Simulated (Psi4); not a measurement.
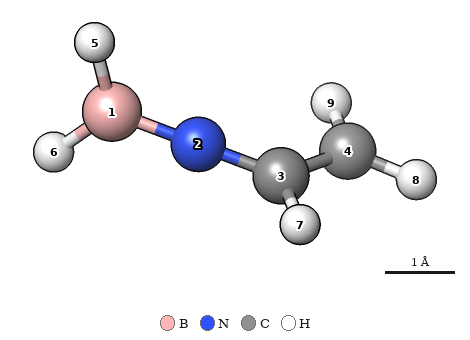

Fig. 1: The structure as given in the input (ball-and-stick view, seen at a tilt; atoms are numbered from 1 in the order of the input). Bond lengths as drawn: B–H 1.20 Å, B–N 1.34 Å, C–C 1.39 Å, C–H 1.08 to 1.09 Å and C–N 1.28 Å.

## Single-point calculation, with input and output: C2H5BN

System: C2H5BN, multiplicity 2.
Method: SCAN/def2-SVP, UKS (Psi4 1.11).

The geometry comes from this level: PBE0-D4/def2-TZVP.

Input file (run.py):
```python
import psi4

psi4.set_memory('1600 MB')
psi4.set_num_threads(1)
psi4.core.set_output_file('output.dat', False)

mol = psi4.geometry("""
0 2
B     -1.63385721     3.16491331    -0.20862576
N     -0.91916279     0.73264682    -0.20068891
C     -0.23848344    -1.59568474    -0.19294104
C      2.19397203    -2.40108601     0.40118886
H     -2.45834472     4.08936733     1.69470639
H     -1.43411316     4.37830646    -2.11781607
H     -1.64670734    -3.02696331    -0.67954551
H      2.66564767    -4.39040071     0.37870112
H      3.63847868    -1.03840451     0.89251765
units au
symmetry c1
""")

psi4.set_options({
    'basis': 'def2-SVP',
    'reference': 'uks',
    'puream': True,
    'scf_type': 'pk',
    'dft_radial_points': 50,
    'dft_spherical_points': 194,
    'maxiter': 100,
})

energy_value, wavefunction = psi4.energy("SCAN", return_wfn=True)
print(f'total energy {energy_value:.8f} hartree = {energy_value * 27.211386:.5f} eV')
```

Hardware: 1 thread of AMD EPYC (Zen 3), 24 GiB of memory available, shared host.

Command:
```bash
python run.py
```

Log:
```
=> Loading Basis Set <=

    Name: DEF2-SVP
    Role: ORBITAL
    Keyword: BASIS

         ---------------------------------------------------------
                                   SCF
                              UKS Reference
                        1 Threads,   1525 MiB Core
         ---------------------------------------------------------

  ==> Geometry <==

    Molecular point group: c1
    Full point group: C1

    Geometry (in Bohr), charge = 0, multiplicity = 2:

       Center              X                  Y                   Z               Mass
    ------------   -----------------  -----------------  -----------------  -----------------
         B           -1.511345773683     3.217575042521    -0.163516378821    11.009305360000
         N           -0.796651353683     0.785308552521    -0.155579528821    14.003074004430
         C           -0.115972003683    -1.543023007479    -0.147831658821    12.000000000000
         C            2.316483466317    -2.348424277479     0.446298241179    12.000000000000
         H           -2.335833283683     4.142029062521     1.739815771179     1.007825032230
         H           -1.311601723683     4.430968192521    -2.072706688821     1.007825032230
         H           -1.524195903683    -2.974301577479    -0.634436128821     1.007825032230
         H            2.788159106317    -4.337738977479     0.423810501179     1.007825032230
         H            3.760990116317    -0.985742777479     0.937627031179     1.007825032230

  Running in c1 symmetry.

  Rotational constants: A =      1.30357  B =      0.15539  C =      0.14409 [cm^-1]
  Rotational constants: A =  39080.00729  B =   4658.50952  C =   4319.65392 [MHz]
  Nuclear repulsion =   97.116740959233283

  Charge       = 0
  Multiplicity = 2
  Electrons    = 29
  Nalpha       = 15
  Nbeta        = 14

  ==> Algorithm <==

  SCF Algorithm Type is PK.
  DIIS enabled.
  MOM disabled.
  Fractional occupation disabled.
  Guess Type is SAD.
  Energy threshold   = 1.00e-06
  Density threshold  = 1.00e-06
  Integral threshold = 1.00e-12

  ==> Primary Basis <==

  Basis Set: DEF2-SVP
    Blend: DEF2-SVP
    Number of shells: 39
    Number of basis functions: 81
    Number of Cartesian functions: 85
    Spherical Harmonics?: true
    Max angular momentum: 2

  ==> DFT Potential <==

   => LibXC <=

    Version 7.1.2

   => Composite Functional: SCAN <=

    Deriv               =              1
    GGA                 =           TRUE
    Meta                =           TRUE

    Exchange Hybrid     =          FALSE
    MP2 Hybrid          =          FALSE

   => Exchange Functionals <=

    1.0000   XC_MGGA_X_SCAN

   => Correlation Functionals <=

    1.0000   XC_MGGA_C_SCAN

   => LibXC Density Thresholds  <==

    XC_MGGA_C_SCAN:  1.00E-15
    XC_MGGA_X_SCAN:  1.00E-15

   => Molecular Quadrature <=

    Radial Scheme          =       TREUTLER
    Pruning Scheme         =           NONE
    Nuclear Scheme         =       TREUTLER

    Blocking Scheme        =         OCTREE
    BS radius alpha        =              1
    Pruning alpha          =              1
    Radial Points          =             50
    Spherical Points       =            194
    Total Points           =          84701
    Total Blocks           =            711
    Max Points             =            256
    Max Functions          =             81
    Weights Tolerance      =       1.00E-15

  ==> Integral Setup <==

  Using in-core PK algorithm.
   Calculation information:
      Number of atoms:                   9
      Number of AO shells:              39
      Number of primitives:             73
      Number of atomic orbitals:        85
      Number of basis functions:        81

      Integral cutoff                 1.00e-12
      Number of threads:                 1

  Performing in-core PK
  Using 11032362 doubles for integral storage.
  We computed 285938 shell quartets total.
  Whereas there are 304590 unique shell quartets.

  ==> DiskJK: Disk-Based J/K Matrices <==

    J tasked:                  Yes
    K tasked:                   No
    wK tasked:                  No
    Memory [MiB]:              724
    Schwarz Cutoff:          1E-12

  Cached 100.0% of DFT collocation blocks in 0.410 [GiB].

  Minimum eigenvalue in the overlap matrix is 3.5245903198E-03.
  Reciprocal condition number of the overlap matrix is 6.7686764661E-04.
    Using symmetric orthogonalization.

  ==> Pre-Iterations <==

  SCF Guess: Superposition of Atomic Densities via on-the-fly atomic UHF (no occupation information).

   -------------------------
    Irrep   Nso     Nmo
   -------------------------
     A         81      81
   -------------------------
    Total      81      81
   -------------------------

  ==> Iterations <==

                        Total Energy        Delta E     RMS |[F,P]|

   @UKS iter SAD:  -157.92872627811548   -1.57929e+02   0.00000e+00
   @UKS iter   1:  -158.29673934701140   -3.68013e-01   8.76795e-03 DIIS/ADIIS
   @UKS iter   2:  -157.79380253576917    5.02937e-01   1.43370e-02 DIIS/ADIIS
   @UKS iter   3:  -158.52815000338478   -7.34347e-01   4.17104e-03 DIIS/ADIIS
   @UKS iter   4:  -158.58517306216555   -5.70231e-02   1.15032e-03 DIIS/ADIIS
   @UKS iter   5:  -158.58869653265867   -3.52347e-03   6.68732e-04 DIIS/ADIIS
   @UKS iter   6:  -158.59093595608073   -2.23942e-03   2.18297e-04 DIIS/ADIIS
   @UKS iter   7:  -158.59117479756279   -2.38841e-04   1.16094e-04 DIIS/ADIIS
   @UKS iter   8:  -158.59124561070308   -7.08131e-05   5.69606e-05 DIIS
   @UKS iter   9:  -158.59126090122820   -1.52905e-05   1.02557e-05 DIIS
   @UKS iter  10:  -158.59126157559425   -6.74366e-07   3.27991e-06 DIIS
   @UKS iter  11:  -158.59126167154108   -9.59468e-08   9.45059e-07 DIIS
  Energy and wave function converged.

  ==> Post-Iterations <==

   Electrons on quadrature grid:
      Nalpha   =   14.9999996475 ; deviation = -3.525e-07
      Nbeta    =   14.0000074766 ; deviation = 7.477e-06
      Ntotal   =   29.0000071241 ; deviation = 7.124e-06

   @Spin Contamination Metric:   4.601030484E-02
   @S^2 Expected:                7.500000000E-01
   @S^2 Observed:                7.960103048E-01
   @S   Expected:                5.000000000E-01
   @S   Observed:                5.000000000E-01

    Orbital Energies [Eh]
    ---------------------

    Alpha Occupied:

       1A    -14.186738     2A    -10.122552     3A    -10.095002
       4A     -6.627792     5A     -0.883080     6A     -0.714494
       7A     -0.588247     8A     -0.501253     9A     -0.446147
      10A     -0.391588    11A     -0.391013    12A     -0.373160
      13A     -0.301226    14A     -0.259352    15A     -0.219933

    Alpha Virtual:

      16A     -0.012565    17A     -0.009873    18A      0.088842
      19A      0.106334    20A      0.139512    21A      0.155060
      22A      0.170103    23A      0.230720    24A      0.237597
      25A      0.273745    26A      0.284680    27A      0.311471
      28A      0.333423    29A      0.362592    30A      0.424285
      31A      0.477150    32A      0.483101    33A      0.544703
      34A      0.568076    35A      0.650119    36A      0.670153
      37A      0.682949    38A      0.684460    39A      0.691122
      40A      0.736065    41A      0.788730    42A      0.917914
      43A      0.932353    44A      0.969633    45A      0.971907
      46A      1.059358    47A      1.155241    48A      1.196519
      49A      1.277687    50A      1.290729    51A      1.311770
      52A      1.450806    53A      1.462305    54A      1.479718
      55A      1.584282    56A      1.651871    57A      1.698242
      58A      1.711059    59A      1.756098    60A      1.776399
      61A      1.804312    62A      1.861044    63A      1.861992
      64A      2.010410    65A      2.033867    66A      2.135772
      67A      2.177205    68A      2.200630    69A      2.232235
      70A      2.246765    71A      2.438723    72A      2.449978
      73A      2.569546    74A      2.575433    75A      2.680315
      76A      2.797572    77A      2.913982    78A      3.075977
      79A      3.118333    80A      3.333202    81A      3.539354

    Beta Occupied:

       1A    -14.161739     2A    -10.128146     3A    -10.080304
       4A     -6.629738     5A     -0.867437     6A     -0.689060
       7A     -0.579430     8A     -0.499298     9A     -0.441406
      10A     -0.384670    11A     -0.367341    12A     -0.361496
      13A     -0.286193    14A     -0.253397

    Beta Virtual:

      15A     -0.132574    16A     -0.008931    17A      0.010835
      18A      0.092480    19A      0.111935    20A      0.143224
      21A      0.157011    22A      0.176938    23A      0.235275
      24A      0.257087    25A      0.276727    26A      0.283981
      27A      0.315944    28A      0.334039    29A      0.373364
      30A      0.431978    31A      0.501643    32A      0.519109
      33A      0.547738    34A      0.584886    35A      0.654129
      36A      0.687682    37A      0.693194    38A      0.699453
      39A      0.700502    40A      0.740893    41A      0.791485
      42A      0.923803    43A      0.931083    44A      0.973832
      45A      1.002919    46A      1.062481    47A      1.166677
      48A      1.209618    49A      1.279490    50A      1.305607
      51A      1.314899    52A      1.454461    53A      1.475316
      54A      1.483199    55A      1.578195    56A      1.650005
      57A      1.703266    58A      1.720951    59A      1.764408
      60A      1.793179    61A      1.819668    62A      1.874316
      63A      1.877811    64A      2.020902    65A      2.038628
      66A      2.167733    67A      2.200484    68A      2.209810
      69A      2.240882    70A      2.273232    71A      2.439805
      72A      2.472307    73A      2.567185    74A      2.586513
      75A      2.692131    76A      2.800966    77A      2.893822
      78A      3.073689    79A      3.133173    80A      3.336691
      81A      3.539907

    Final Occupation by Irrep:
              A
    DOCC [    14 ]
    SOCC [     1 ]
    NA   [    15 ]
    NB   [    14 ]

  @UKS Final Energy:  -158.59126167154108

   => Energetics <=

    Nuclear Repulsion Energy =             97.1167409592332831
    One-Electron Energy =                -404.1746655822834100
    Two-Electron Energy =                 172.0175532661820341
    DFT Exchange-Correlation Energy =     -23.5508903146730084
    Empirical Dispersion Energy =           0.0000000000000000
    VV10 Nonlocal Energy =                  0.0000000000000000
    Total Energy =                       -158.5912616715410763

  UHF NO Occupations:
  HONO-2 :   13  A 1.9987996
  HONO-1 :   14  A 1.9793247
  HONO-0 :   15  A 1.0000000
  LUNO+0 :   16  A 0.0206753
  LUNO+1 :   17  A 0.0012004
  LUNO+2 :   18  A 0.0004169
  LUNO+3 :   19  A 0.0003242

Computation Completed

Properties will be evaluated at   0.000000,   0.000000,   0.000000 [a0]

Properties computed using the SCF density matrix

 Multipole Moments:

 ------------------------------------------------------------------------------------
     Multipole            Electronic (a.u.)      Nuclear  (a.u.)        Total (a.u.)
 ------------------------------------------------------------------------------------

 L = 1.  Multiply by 2.5417464519 to convert [e a0] to [Debye]
 Dipole X            :         -1.0825991            1.4472987            0.3646996
 Dipole Y            :          0.6567717           -1.4884347           -0.8316630
 Dipole Z            :         -0.2427929            0.2782714            0.0354785
 Magnitude           :                                                    0.9088057

 ------------------------------------------------------------------------------------

	total time  =         11 seconds =       0.18 minutes
```

Standard output:
```
total energy -158.59126167 hartree = -4315.48804 eV
```

Summary:

| quantity | value |
| --- | --- |
| outcome | converged |
| total energy | −158.591262 hartree |
| basis functions | 81 |
| ⟨S²⟩ | 0.796 |
| dipole moment | 2.31 D |
| wall time | 12 s |
| peak memory | 0.7 GiB |
